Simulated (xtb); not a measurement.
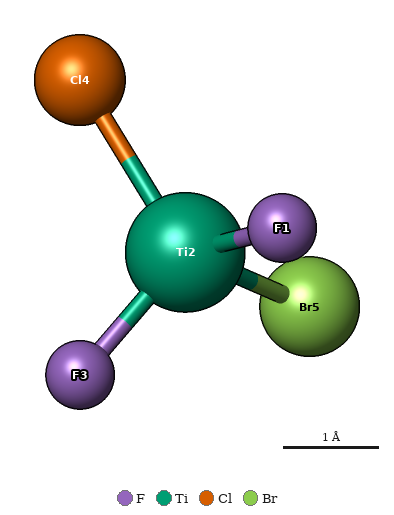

Figure 1. The structure as given in the input (ball-and-stick view, seen at a tilt; atoms are numbered from 1 in the order of the input). Sticks mark near contacts. Bond lengths as drawn: Br–Ti 2.33 Å, Cl–Ti 2.17 Å and F–Ti 1.73 Å.

TiBrClF2: polarizability calculation

System: TiBrClF2, SMILES [F][Ti]([F])([Cl])[Br].
Method: PTB (xtb 6.7.1 later snapshot).

The geometry comes from this level: PBE0-D4/def2-TZVP.

Input file (geom.xyz):
```
5

F     -0.05730000    -0.29430000     1.77190000
Ti     0.06580000    -0.10000000     0.05410000
F      1.42600000    -1.00330000    -0.52710000
Cl    -1.74620000    -0.82710000    -0.89090000
Br     0.36150000     2.15100000    -0.44940000
```

Run as:
```bash
xtb geom.xyz --alpha --chrg 0 -u 0 --ptb > xtb.out 2> xtb.err
```

The program's output:
```
* xtb version 6.7.1
   ID    Z sym.   atoms
    1    9 F      1, 3
    2   22 Ti     2
    3   17 Cl     4
    4   35 Br     5

           -------------------------------------------------
          |                Calculation Setup                |
           -------------------------------------------------

          program call               : xtb geom.xyz --alpha --chrg 0 -u 0 --ptb
          coordinate file            : geom.xyz
          omp threads                :                     1

           -------------------------------------------------
          |                      P T B                      |
           -------------------------------------------------

                              @@@ @

          ...................................................
          :                      SETUP                      :
          :.................................................:
          :  # atomic orbitals                  71          :
          :  # shells                           27          :
          :  # electrons                        40          :
          :  # open shells                       0          :
          :  max. iterations                     2          :
          :  Hamiltonian                       PTB          :
          :  PC potential                    false          :
          :  electronic temp.          300.0000000     K    :
          :  -> integral cutoff          0.2500000E+02      :
          :  verbosity level                     2          :
          ...................................................

          --- Calculation progress: ---
              1st iteration...
              2nd iteration...
          --- Two-step SCF done. ---

           -------------------------------------------------
          |                Property Printout                |
           -------------------------------------------------

    * Orbital Energies and Occupations

         #    Occupation            Energy/Eh            Energy/eV
      -------------------------------------------------------------
         1        2.0000           -2.6700400             -72.6555
       ...           ...                  ...                  ...
         8        2.0000           -0.9140690             -24.8731
         9        2.0000           -0.7266188             -19.7723
        10        2.0000           -0.6762764             -18.4024
        11        2.0000           -0.6293079             -17.1243
        12        2.0000           -0.6069035             -16.5147
        13        2.0000           -0.6043676             -16.4457
        14        2.0000           -0.5787486             -15.7486
        15        2.0000           -0.5755553             -15.6617
        16        2.0000           -0.5298844             -14.4189
        17        2.0000           -0.4541145             -12.3571
        18        2.0000           -0.4518309             -12.2949
        19        2.0000           -0.4213713             -11.4661
        20        2.0000           -0.4201169             -11.4320 (HOMO)
        21                          0.0008917               0.0243 (LUMO)
        22                          0.0081792               0.2226
        23                          0.0572486               1.5578
        24                          0.0949623               2.5841
        25                          0.1134162               3.0862
        26                          0.2329427               6.3387
        27                          0.2392777               6.5111
        28                          0.2441522               6.6437
        29                          0.2533997               6.8954
        30                          0.2736861               7.4474
        31                          0.2851133               7.7583
       ...                                ...                  ...
        71                         58.6912378            1597.0699
      -------------------------------------------------------------
                  HL-Gap            0.4210087 Eh           11.4562 eV
             Fermi-level            0.0000000 Eh            0.0000 eV

    * Atomic partial charges (q)     Shell populations (p)
    ----------------------------------------------------------------------------------------------------------
      #  sym   q                     1          2          3          4          5          6          7
    ----------------------------------------------------------------------------------------------------------
      1  F    -0.24324               1.33033    0.46655    3.93445    1.47101    0.04089
      2  Ti    0.54607               0.95225    0.95375    0.29973    5.62877    0.86502    1.39049    1.36391
      3  F    -0.24317               1.33033    0.46657    3.93442    1.47102    0.04083
      4  Cl   -0.03717               1.26378    0.53804    3.98898    1.17411    0.07227
      5  Br   -0.02250               1.40318    0.43399    3.95951    1.15726    0.06856
    ----------------------------------------------------------------------------------------------------------
      total:   0.00000

Wiberg/Mayer (AO) data.
largest (>0.10) Wiberg bond orders for each atom

 ---------------------------------------------------------------------------
     #   Z sym  total        # sym  WBO       # sym  WBO       # sym  WBO
 ---------------------------------------------------------------------------
     1   9      1.312 --     2      1.220
     2  22      5.132 --     4      1.365     5      1.327     1      1.220
                             3      1.220
     3   9      1.312 --     2      1.220
     4  17      1.456 --     2      1.365
     5  35      1.408 --     2      1.327
 ---------------------------------------------------------------------------

Topologies differ in total number of bonds
Writing topology from bond orders to xtbtopo.mol

 --------------------------------------
    Molecular dipole moment (a.u.)
    X        Y        Z
 --------------------------------------
   -0.1328   0.1770  -0.1398
 --------------------------------------
    Total dipole moment (a.u. / Debye):
    0.2617   0.6653

 --------------------------------------
    Molecular quadrupole tensor: (a.u.)
         X         Y         Z
    X   -0.6837
    Y    2.8164    2.7504
    Z    1.8760   -0.8294   -2.0667

 --------------------------------------
    Numerical polarizability tensor: (a.u.)
         X         Y         Z
    X   51.4084    8.4435    4.5804
    Y    8.4435   65.6909   -2.3922
    Z    4.5804   -2.3922   43.9683
 --------------------------------------
    Total isotropic dipole polarizability (a.u. / Å³):
   53.6892   7.9559

------------------------------------------------------------------------
------------------------------------------------------------------------
 total:
 *  cpu-time:     0 d,  0 h,  0 min,  0.020 sec
 * ratio c/w:     1.000 speedup
 SCF:
 *  cpu-time:     0 d,  0 h,  0 min,  0.019 sec
 * ratio c/w:     1.000 speedup
```

Standard error:
```
normal termination of xtb
```

Key numbers:

| quantity | value |
| --- | --- |
| outcome | converged |
| electrons treated | 40 |
| HOMO | −11.43 eV |
| LUMO | 0.02 eV |
| dipole moment | 0.67 D |
| hardware | 1 thread of Arm Neoverse V2, 24 GiB of memory available, shared host |
| peak memory | 0.073 GiB |
